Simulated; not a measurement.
# Cs on Al(100): change of the work function, part 2 of 6

Aim: the work function of Al(100) at several coverages of Cs (hollow site), and the dipole that each adsorbate carries.

Plane-wave DFT, PBE, built-in PAW.

So far, work function, upper face (eV): step 2 (the clean slab) 4.32.

**3. The covered slab, k-mesh 4×4×1, coverage 0.111 ML**

System of this step: Cs/Al(100). The cell holds 37 atoms: 36 Al and 1 Cs. Its edges and angles: a = 8.591 Å, b = 8.591 Å, c = 27.460 Å, α = 90.0°, β = 90.0°, γ = 90.0°. Vacuum lies along c.

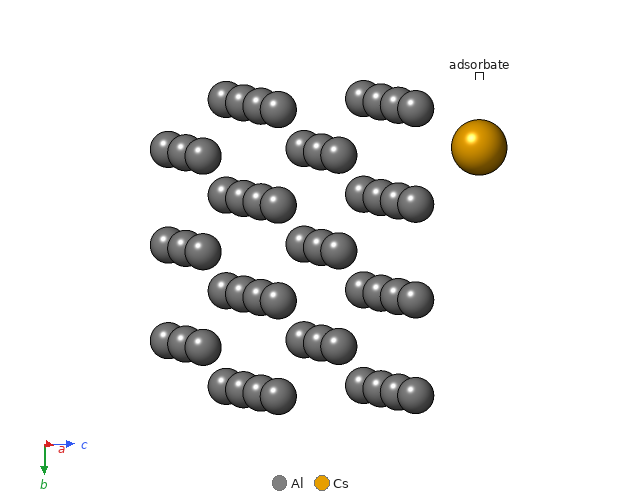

The cell of this step (aluminium grey, caesium orange). Some periodic images of atoms are drawn too.

The clean slab as it ended is repeated in the plane and the adsorbate is set on one face; the cell's size fixes the coverage, and the k-mesh shrinks with it to keep the sampling density about even. Adsorbate and upper layers relax, since the dipole depends on the height.

Input file input.yaml:

```yaml
crystal:
  lattice:
    - [8.5913473914, 0.0, 0.0]
    - [0.0, 8.5913473914, 0.0]
    - [0.0, 0.0, 27.4598358472]
  atoms:
    - { symbol: Al, position: [0.1666666667, 0.1666666667, 0.327751413] }
    - { symbol: Al, position: [0.0, 0.0, 0.4014954809] }
    - { symbol: Al, position: [0.1666666667, 0.1666666667, 0.4781484216] }
    - { symbol: Al, position: [0.0, 0.0, 0.5537543129] }
    - { symbol: Al, position: [0.1666666667, 0.5, 0.327751413] }
    - { symbol: Al, position: [0.0, 0.3333333333, 0.4014954809] }
    - { symbol: Al, position: [0.1666666667, 0.5, 0.4781484216] }
    - { symbol: Al, position: [0.0, 0.3333333333, 0.5537543129] }
    - { symbol: Al, position: [0.1666666667, 0.8333333333, 0.327751413] }
    - { symbol: Al, position: [0.0, 0.6666666667, 0.4014954809] }
    - { symbol: Al, position: [0.1666666667, 0.8333333333, 0.4781484216] }
    - { symbol: Al, position: [0.0, 0.6666666667, 0.5537543129] }
    - { symbol: Al, position: [0.5, 0.1666666667, 0.327751413] }
    - { symbol: Al, position: [0.3333333333, 0.0, 0.4014954809] }
    - { symbol: Al, position: [0.5, 0.1666666667, 0.4781484216] }
    - { symbol: Al, position: [0.3333333333, 0.0, 0.5537543129] }
    - { symbol: Al, position: [0.5, 0.5, 0.327751413] }
    - { symbol: Al, position: [0.3333333333, 0.3333333333, 0.4014954809] }
    - { symbol: Al, position: [0.5, 0.5, 0.4781484216] }
    - { symbol: Al, position: [0.3333333333, 0.3333333333, 0.5537543129] }
    - { symbol: Al, position: [0.5, 0.8333333333, 0.327751413] }
    - { symbol: Al, position: [0.3333333333, 0.6666666667, 0.4014954809] }
    - { symbol: Al, position: [0.5, 0.8333333333, 0.4781484216] }
    - { symbol: Al, position: [0.3333333333, 0.6666666667, 0.5537543129] }
    - { symbol: Al, position: [0.8333333333, 0.1666666667, 0.327751413] }
    - { symbol: Al, position: [0.6666666667, 0.0, 0.4014954809] }
    - { symbol: Al, position: [0.8333333333, 0.1666666667, 0.4781484216] }
    - { symbol: Al, position: [0.6666666667, 0.0, 0.5537543129] }
    - { symbol: Al, position: [0.8333333333, 0.5, 0.327751413] }
    - { symbol: Al, position: [0.6666666667, 0.3333333333, 0.4014954809] }
    - { symbol: Al, position: [0.8333333333, 0.5, 0.4781484216] }
    - { symbol: Al, position: [0.6666666667, 0.3333333333, 0.5537543129] }
    - { symbol: Al, position: [0.8333333333, 0.8333333333, 0.327751413] }
    - { symbol: Al, position: [0.6666666667, 0.6666666667, 0.4014954809] }
    - { symbol: Al, position: [0.8333333333, 0.8333333333, 0.4781484216] }
    - { symbol: Al, position: [0.6666666667, 0.6666666667, 0.5537543129] }
    - { symbol: Cs, position: [0.1666666667, 0.1666666667, 0.672248587] }
kpoints:
  mp_grid: { grid: [4, 4, 1] }
hamiltonian:
  xc: pbe
scf:
  occupations: { method: fermi_dirac, width: 0.1 }
  convergence: { dr2_threshold: 1.0e-08 }
efield:
  axis: 3
  dipole_correction: true
  ramp_position: 0.97
  ramp_width: 0.06
relax:
  f_tol: 0.02
  max_steps: 60
  constraints:
    - { sites: [0, 1, 4, 5, 8, 9, 12, 13, 16, 17, 20, 21, 24, 25, 28, 29, 32, 33] }
output:
  bader: true
  write_potential: true
  write_density: true
  volumetric_format: npy
```

Run with:

```console
$ dft run input.yaml --threads 2 --pin off --max-ram 3072MiB --backend cpu --events-out ev --progress --plain --runs-dir out
```

Numbers of over 12 decimals in the logs are rounded to 6 here.

Output:

```text
[...]
Crystal: 37 atoms, lattice volume = 2026.845 Å³
Basis set: ecut = 420 eV, 39587 PW (Γ), exchange–correlation on 120×120×384 points (8 copies of the dense FFT grid, shifted against one another)
Bands: 96, of which v1, the nominal top of the filled ones, is band 59 counted from 1 (58 counted from 0)
Symmetry: 8 space group operations
[...]
k-points: 6 of 16
[...]
SCF iter   1: F=—  HF=-25013.343685 eV  |F-HF|=—  |Δ(HF+E_count)|=         —  Δρ=1.02e-3  dr2=2.96e-1  ethr=1.77e-3  p=1.049 e·Å  D=9.37e-2 V/Å  ΔV_dip=-2.57 eV  dr2_dipole=7.63e-2  V_vac-E_F(+/−)=1.55/4.12 eV  ⟨swp⟩=19.8  Hψ=5871  notcnv=0  defer=5
[...]
SCF iter   8: F=-25013.344096 eV  HF=-25013.344096 eV  |F-HF|=8.91e-10  |Δ(HF+E_count)|=   1.59e-8  Δρ=1.30e-7  dr2=5.95e-10  ethr=8.55e-12  p=1.166 e·Å  D=1.04e-1 V/Å  ΔV_dip=-2.86 eV  dr2_dipole=1.26e-12  V_vac-E_F(+/−)=1.44/4.30 eV  ⟨swp⟩=9.2  Hψ=3651  notcnv=0
SCF 1 converged in 8 iterations: F = -25013.344096 eV  dr2 = 5.95e-10
[...]
relax step   1: F+E_penalty+E_count = -25013.34409631 eV  Δ(F+E_penalty+E_count) = +0.000e0 eV  max|allowed force component| = 2.001e-1 eV/Å  Δτ_max = 0.0000 Å  (8 SCF iters, accepted)
[...]
SCF iter   8: F=-25013.455878 eV  HF=-25013.455878 eV  |F-HF|=9.44e-9  |Δ(HF+E_count)|=   8.56e-8  Δρ=3.14e-7  dr2=7.56e-9  ethr=8.55e-12  p=1.131 e·Å  D=1.01e-1 V/Å  ΔV_dip=-2.77 eV  dr2_dipole=6.78e-10  V_vac-E_F(+/−)=1.53/4.31 eV  ⟨swp⟩=11.2  Hψ=4046  notcnv=0
SCF 2 converged in 8 iterations: F = -25013.455878 eV  dr2 = 7.56e-9
relax step   2: F+E_penalty+E_count = -25013.45587785 eV  Δ(F+E_penalty+E_count) = -1.118e-1 eV  max|allowed force component| = 1.094e-1 eV/Å  Δτ_max = 0.1943 Å  (8 SCF iters, accepted)
SCF iter   1: F=—  HF=-25013.456734 eV  |F-HF|=—  |Δ(HF+E_count)|=         —  Δρ=1.52e-4  dr2=7.39e-3  ethr=3.29e-5  p=1.131 e·Å  D=1.01e-1 V/Å  ΔV_dip=-2.77 eV  dr2_dipole=2.03e-3  V_vac-E_F(+/−)=1.53/4.31 eV  ⟨swp⟩=7.0  Hψ=1668  notcnv=0  defer=4
[...]
SCF iter   7: F=-25013.458642 eV  HF=-25013.458642 eV  |F-HF|=1.09e-10  |Δ(HF+E_count)|=   3.14e-8  Δρ=1.32e-7  dr2=1.04e-9  ethr=8.55e-12  p=1.117 e·Å  D=9.97e-2 V/Å  ΔV_dip=-2.74 eV  dr2_dipole=1.50e-11  V_vac-E_F(+/−)=1.57/4.31 eV  ⟨swp⟩=10.3  Hψ=3712  notcnv=0
SCF 3 converged in 7 iterations: F = -25013.458642 eV  dr2 = 1.04e-9
relax step   3: F+E_penalty+E_count = -25013.45864228 eV  Δ(F+E_penalty+E_count) = -2.764e-3 eV  max|allowed force component| = 6.019e-2 eV/Å  Δτ_max = 0.0241 Å  (7 SCF iters, accepted)
SCF iter   1: F=—  HF=-25013.457186 eV  |F-HF|=—  |Δ(HF+E_count)|=         —  Δρ=1.01e-4  dr2=1.29e-3  ethr=4.24e-5  p=1.117 e·Å  D=9.97e-2 V/Å  ΔV_dip=-2.74 eV  dr2_dipole=3.49e-4  V_vac-E_F(+/−)=1.57/4.31 eV  ⟨swp⟩=6.8  Hψ=1511  notcnv=0  defer=1
[...]
SCF iter   7: F=-25013.459530 eV  HF=-25013.459530 eV  |F-HF|=4.80e-10  |Δ(HF+E_count)|=   1.59e-8  Δρ=1.07e-7  dr2=4.68e-10  ethr=8.55e-12  p=1.102 e·Å  D=9.84e-2 V/Å  ΔV_dip=-2.70 eV  dr2_dipole=8.93e-13  V_vac-E_F(+/−)=1.61/4.31 eV  ⟨swp⟩=9.5  Hψ=3476  notcnv=0
SCF 4 converged in 7 iterations: F = -25013.459530 eV  dr2 = 4.68e-10
relax step   4: F+E_penalty+E_count = -25013.45953033 eV  Δ(F+E_penalty+E_count) = -8.880e-4 eV  max|allowed force component| = 2.570e-3 eV/Å  Δτ_max = 0.0258 Å  (7 SCF iters, accepted)
NSCF: frozen V_eff on 6 k-points
[...]
SCF converged after 7 iterations
Free energy (F): -25013.459530 eV
[...]
Internal energy: -25012.901497 eV  (E = F + TS)
E sigma→0 (E₀):  -25013.180514 eV
Entropy (-TS):   -0.558033 eV (-15.082 meV/atom)
Fermi energy:    0.508538 eV
Dipole field:    D = 0.098357 V/Å  (p = 1.101707 e·Å, saw-weighted, corrected)
Work function:   Φ+ = 1.6078 eV   Φ− = 4.3087 eV
[...]
--- Forces (eV/Å), atoms counted from 1 ---
  atom   1  Al     0.00000000     0.00000000    -0.05197407
  atom   2  Al    -0.01623450    -0.01623450     0.06312583
  atom   3  Al     0.00000000     0.00000000     0.00076021
  atom   4  Al     0.00006632     0.00006632     0.00040301
  atom   5  Al     0.00000000     0.00711940    -0.06034181
  atom   6  Al    -0.01623450     0.01623450     0.06312583
  atom   7  Al     0.00000000    -0.00022757     0.00103302
  atom   8  Al     0.00006632    -0.00006632     0.00040301
  atom   9  Al     0.00000000    -0.00711940    -0.06034181
  atom  10  Al    -0.01347593     0.00000000     0.06191481
  atom  11  Al     0.00000000     0.00022757     0.00103302
  atom  12  Al    -0.00059640     0.00000000    -0.00256996
  atom  13  Al     0.00711940     0.00000000    -0.06034181
  atom  14  Al     0.01623450    -0.01623450     0.06312583
  atom  15  Al    -0.00022757     0.00000000     0.00103302
  atom  16  Al    -0.00006632     0.00006632     0.00040301
  atom  17  Al    -0.00077035    -0.00077035    -0.06156284
  atom  18  Al     0.01623450     0.01623450     0.06312583
  atom  19  Al    -0.00035204    -0.00035204     0.00150289
  atom  20  Al    -0.00006632    -0.00006632     0.00040301
  atom  21  Al    -0.00077035     0.00077035    -0.06156284
  atom  22  Al     0.01347593     0.00000000     0.06191481
  atom  23  Al    -0.00035204     0.00035204     0.00150289
  atom  24  Al     0.00059640     0.00000000    -0.00256996
  atom  25  Al    -0.00711940     0.00000000    -0.06034181
  atom  26  Al     0.00000000    -0.01347593     0.06191481
  atom  27  Al     0.00022757     0.00000000     0.00103302
  atom  28  Al     0.00000000    -0.00059640    -0.00256996
  atom  29  Al     0.00077035    -0.00077035    -0.06156284
  atom  30  Al     0.00000000     0.01347593     0.06191481
  atom  31  Al     0.00035204    -0.00035204     0.00150289
  atom  32  Al     0.00000000     0.00059640    -0.00256996
  atom  33  Al     0.00077035     0.00077035    -0.06156284
  atom  34  Al     0.00000000     0.00000000     0.03825856
  atom  35  Al     0.00035204     0.00035204     0.00150289
  atom  36  Al     0.00000000     0.00000000    -0.00147134
  atom  37  Cs     0.00000000     0.00000000     0.00042063
  max |Σ_I F_I| component: 1.38e-5 eV/Å
--- Band table (eV; the first three rows and the last of 6) ---
  k-point 0: bands = [... 55 lower, 0.2404, 0.2511, 0.2989, 0.2989, 0.3111, 0.3211, 0.4253, 0.4268, ... 33 higher]
  k-point 1: bands = [... 55 lower, -0.0398, 0.3985, 0.4296, 0.7603, 0.7704, 0.9488, 0.9554, 1.0031, ... 33 higher]
  k-point 2: bands = [... 55 lower, -0.3950, 0.4230, 0.4952, 0.7037, 0.7612, 0.7634, 0.7811, 1.4703, ... 33 higher]
  k-point 5: bands = [... 55 lower, 0.8009, 0.8245, 0.8245, 0.8949, 0.9365, 0.9479, 0.9547, 0.9690, ... 33 higher]
--- Relaxed structure (4 steps of the walk, 4 accepted, 0 SCFs on fresh bases) ---
  F+E_penalty+E_count = -25013.45953033 eV   max|allowed force component| = 2.570e-3 eV/Å
  atoms:
    - { symbol: Al, position: [0.166667, 0.166667, 0.327751] }
    - { symbol: Al, position: [1.6666659794015235e-11, 1.6666659794015235e-11, 0.401495] }
    - { symbol: Al, position: [0.166667, 0.166667, 0.474561] }
    - { symbol: Al, position: [-0.001088, -0.001088, 0.548053] }
    - { symbol: Al, position: [0.166667, 0.500000, 0.327751] }
    - { symbol: Al, position: [1.6666659794015235e-11, 0.333333, 0.401495] }
    - { symbol: Al, position: [0.166667, 0.500593, 0.474791] }
    - { symbol: Al, position: [-0.001088, 0.334421, 0.548053] }
    - { symbol: Al, position: [0.166667, 0.833333, 0.327751] }
    - { symbol: Al, position: [1.6666659794015235e-11, 0.666667, 0.401495] }
    - { symbol: Al, position: [0.166667, 0.832740, 0.474791] }
    - { symbol: Al, position: [8.469332752892749e-5, 0.666667, 0.549958] }
    - { symbol: Al, position: [0.500000, 0.166667, 0.327751] }
    - { symbol: Al, position: [0.333333, 1.6666659794015235e-11, 0.401495] }
    - { symbol: Al, position: [0.500593, 0.166667, 0.474791] }
    - { symbol: Al, position: [0.334421, -0.001088, 0.548053] }
    - { symbol: Al, position: [0.500000, 0.500000, 0.327751] }
    - { symbol: Al, position: [0.333333, 0.333333, 0.401495] }
    - { symbol: Al, position: [0.500507, 0.500507, 0.474991] }
    - { symbol: Al, position: [0.334421, 0.334421, 0.548053] }
    - { symbol: Al, position: [0.500000, 0.833333, 0.327751] }
    - { symbol: Al, position: [0.333333, 0.666667, 0.401495] }
    - { symbol: Al, position: [0.500507, 0.832826, 0.474991] }
    - { symbol: Al, position: [0.333249, 0.666667, 0.549958] }
    - { symbol: Al, position: [0.833333, 0.166667, 0.327751] }
    - { symbol: Al, position: [0.666667, 1.6666659794015235e-11, 0.401495] }
    - { symbol: Al, position: [0.832740, 0.166667, 0.474791] }
    - { symbol: Al, position: [0.666667, 8.469332752892749e-5, 0.549958] }
    - { symbol: Al, position: [0.833333, 0.500000, 0.327751] }
    - { symbol: Al, position: [0.666667, 0.333333, 0.401495] }
    - { symbol: Al, position: [0.832826, 0.500507, 0.474991] }
    - { symbol: Al, position: [0.666667, 0.333249, 0.549958] }
    - { symbol: Al, position: [0.833333, 0.833333, 0.327751] }
    - { symbol: Al, position: [0.666667, 0.666667, 0.401495] }
    - { symbol: Al, position: [0.832826, 0.832826, 0.474991] }
    - { symbol: Al, position: [0.666667, 0.666667, 0.549969] }
    - { symbol: Cs, position: [0.166667, 0.166667, 0.663355] }
--- Bader charges: 37 sites ---
  site symbol  charge [e]  shift [e]
     0     Al      0.0245     0.0000
     1     Al     -0.0194     0.0000
     2     Al     -0.0287     0.0000
     3     Al     -0.1021     0.0000
     4     Al      0.0226     0.0000
     5     Al     -0.0194     0.0000
     6     Al     -0.0298     0.0000
     7     Al     -0.1021     0.0000
     8     Al      0.0226     0.0000
     9     Al     -0.0162     0.0000
    10     Al     -0.0298     0.0000
    11     Al     -0.0280     0.0000
    12     Al      0.0226     0.0000
    13     Al     -0.0194     0.0000
    14     Al     -0.0298     0.0000
    15     Al     -0.1021     0.0000
    16     Al      0.0211     0.0000
    17     Al     -0.0194     0.0000
    18     Al     -0.0221     0.0000
    19     Al     -0.1021     0.0000
    20     Al      0.0211     0.0000
    21     Al     -0.0162     0.0000
    22     Al     -0.0221     0.0000
    23     Al     -0.0280     0.0000
    24     Al      0.0226     0.0000
    25     Al     -0.0162     0.0000
    26     Al     -0.0298     0.0000
    27     Al     -0.0280     0.0000
    28     Al      0.0211     0.0000
    29     Al     -0.0162     0.0000
    30     Al     -0.0221     0.0000
    31     Al     -0.0280     0.0000
    32     Al      0.0211     0.0000
    33     Al     -0.0170     0.0000
    34     Al     -0.0221     0.0000
    35     Al     -0.0192     0.0000
    36     Cs      0.7357     0.0000
  estimated error of the sums over rays = 3.3e-4 e
```

It took 14 min on 2 threads of Arm Neoverse N1, shared host; peak memory 2.5 GiB; 22 min of CPU time.

Step by step:

```
step  energy less that of the first step (eV)  largest force component (eV/Å)
   1                                   0.0000                          0.2001
   2                                  -0.1118                          0.1094
   3                                  -0.1145                          0.0602
   4                                  -0.1154                          0.0026
```

The run keeps the 8 symmetry operations that it works with, so distortions that break them were not tested.

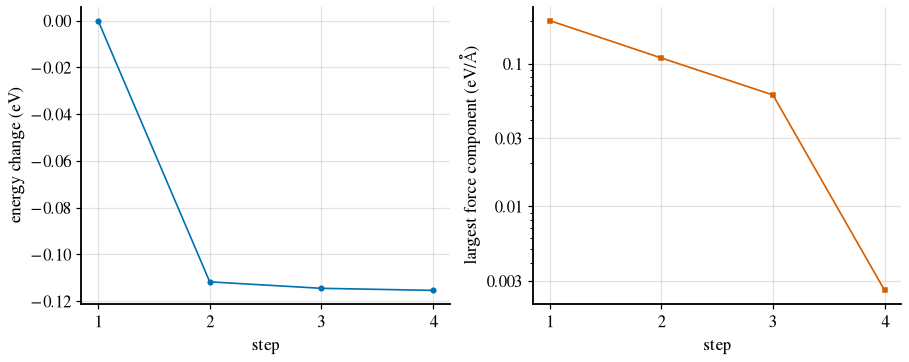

Energy and largest force along the relaxation.

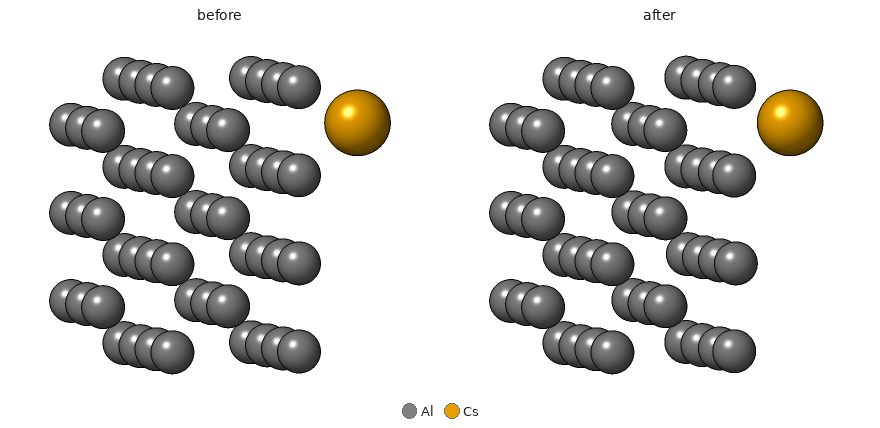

The structure before and after the relaxation, drawn at the same scale.

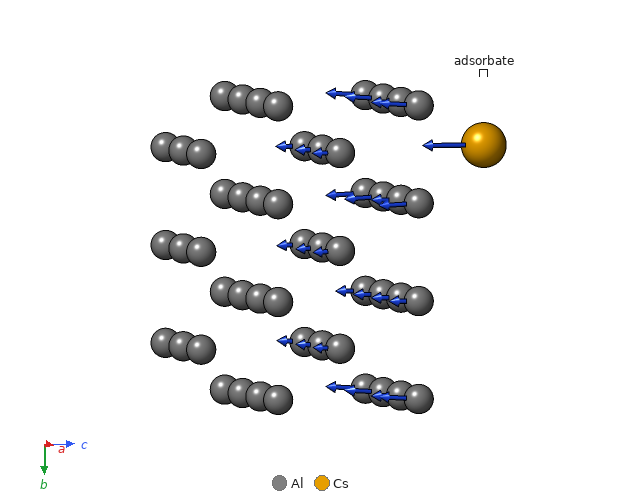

Displacements in the relaxation, exaggerated; the longest in the cell stands for 0.24 Å. Some periodic images of atoms are drawn too.

The atoms that moved most (Å):

```
atom      dx      dy      dz  length
Cs37   0.000   0.000  -0.244   0.244
 Al4  -0.009  -0.009  -0.157   0.157
Al16   0.009  -0.009  -0.157   0.157
 Al8  -0.009   0.009  -0.157   0.157
Al20   0.009   0.009  -0.157   0.157
Al24  -0.001   0.000  -0.104   0.104
Al32   0.000  -0.001  -0.104   0.104
Al12   0.001   0.000  -0.104   0.104
```

Final coordinates:

```cif
data_structure
_symmetry_space_group_name_H-M 'P 1'
_symmetry_Int_Tables_number 1
_cell_length_a 8.5913
_cell_length_b 8.5913
_cell_length_c 27.4598
_cell_angle_alpha 90.000
_cell_angle_beta 90.000
_cell_angle_gamma 90.000
_cell_volume 2026.84
loop_
_atom_site_label
_atom_site_type_symbol
_atom_site_fract_x
_atom_site_fract_y
_atom_site_fract_z
_atom_site_occupancy
Al1 Al 0.16667 0.16667 0.32775 1
Al2 Al 0.00000 0.00000 0.40150 1
Al3 Al 0.16667 0.16667 0.47456 1
Al4 Al 0.99891 0.99891 0.54805 1
Al5 Al 0.16667 0.50000 0.32775 1
Al6 Al 0.00000 0.33333 0.40150 1
Al7 Al 0.16667 0.50059 0.47479 1
Al8 Al 0.99891 0.33442 0.54805 1
Al9 Al 0.16667 0.83333 0.32775 1
Al10 Al 0.00000 0.66667 0.40150 1
Al11 Al 0.16667 0.83274 0.47479 1
Al12 Al 0.00008 0.66667 0.54996 1
Al13 Al 0.50000 0.16667 0.32775 1
Al14 Al 0.33333 0.00000 0.40150 1
Al15 Al 0.50059 0.16667 0.47479 1
Al16 Al 0.33442 0.99891 0.54805 1
Al17 Al 0.50000 0.50000 0.32775 1
Al18 Al 0.33333 0.33333 0.40150 1
Al19 Al 0.50051 0.50051 0.47499 1
Al20 Al 0.33442 0.33442 0.54805 1
Al21 Al 0.50000 0.83333 0.32775 1
Al22 Al 0.33333 0.66667 0.40150 1
Al23 Al 0.50051 0.83283 0.47499 1
Al24 Al 0.33325 0.66667 0.54996 1
Al25 Al 0.83333 0.16667 0.32775 1
Al26 Al 0.66667 0.00000 0.40150 1
Al27 Al 0.83274 0.16667 0.47479 1
Al28 Al 0.66667 0.00008 0.54996 1
Al29 Al 0.83333 0.50000 0.32775 1
Al30 Al 0.66667 0.33333 0.40150 1
Al31 Al 0.83283 0.50051 0.47499 1
Al32 Al 0.66667 0.33325 0.54996 1
Al33 Al 0.83333 0.83333 0.32775 1
Al34 Al 0.66667 0.66667 0.40150 1
Al35 Al 0.83283 0.83283 0.47499 1
Al36 Al 0.66667 0.66667 0.54997 1
Cs37 Cs 0.16667 0.16667 0.66335 1
```

This step gave:

```
energy at zero smearing        : -25013.1805 eV
work function, upper face      : 1.608 eV
work function, lower face      : 4.309 eV
dipole along the normal        : 1.102 e·Å
step between the vacuum levels : -2.701 eV
```

Running mean over 2.025 Å of the planar mean; the ramp of the sawtooth is left out. Electron's electrostatic potential energy less the Fermi level against z:

```
z (Å)  electron's electrostatic potential energy less the Fermi level (eV)
    4                                                                 4.31
    5                                                                 4.30
    6                                                                 4.24
    7                                                                 3.51
    8                                                               -0.511
    9                                                                -4.18
   10                                                                -4.55
   11                                                                -4.57
   12                                                                -4.59
   13                                                                -4.56
   14                                                                -4.50
   15                                                                -4.25
   16                                                                -1.11
   17                                                                 1.91
   18                                                                 1.13
   19                                                                0.936
   20                                                                 1.46
   21                                                                 1.60
   22                                                                 1.61
   23                                                                 1.61
   24                                                                 1.61
```

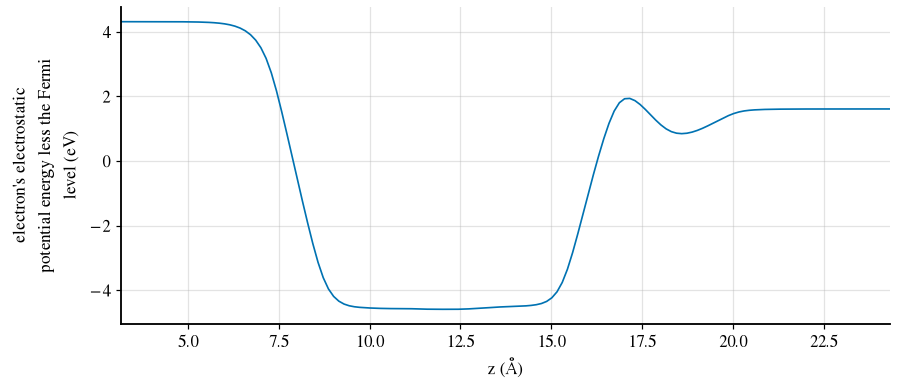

Electron's electrostatic potential energy less the Fermi level, plotted against z.

The relaxation took 4 steps and lowered the energy by 0.12 eV; the largest force on the free atoms ends at 0.0026 eV/Å.

The covered face has 1.61 eV, -2.71 eV against the clean one; the bare back face has moved by -0.02 eV, a measure of how thin the slab is.

[end of part 2 of 6]

[Logs are printed without paths, hosts, clocks, repeated set-up lines and the standing remarks that a program may print on its own settings, such as how far it seeks lower states.]

[Hosts, paths, dates, database ids (printed as entryN), source tags and the programs' standing remarks are cut or masked in the printed files.]

[Maps of the electrostatic potential energy from the program leave out the sawtooth potential of an applied field or a dipole correction, so their vacuum need not be flat; planar profiles and work functions include it.]
